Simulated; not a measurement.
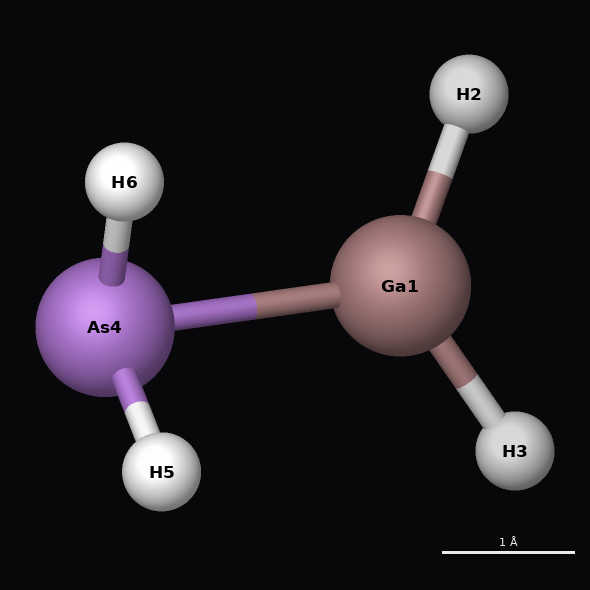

The view is orthographic, and the bar gives the scale. Computed geometry: PBE0-D4/def2-TZVP optimisation.

Reconstruct the coordinates (Å) as seen: x to the right, y up, z towards the viewer, origin at the mean of the atomic positions.

```xyz
6
AsGaH4
Ga   0.79   0.12  -0.64
H    1.31   1.58  -0.92
H    1.66  -1.13  -1.01
As  -1.45  -0.19   0.19
H   -1.02  -1.29   1.15
H   -1.30   0.91   1.22
```

Timing: the PBE0-D4/def2-TZVP relaxation behind this (6 atoms in its input) needed 9 s (wall time) on 4 threads (processor not recorded). The program was a development build.
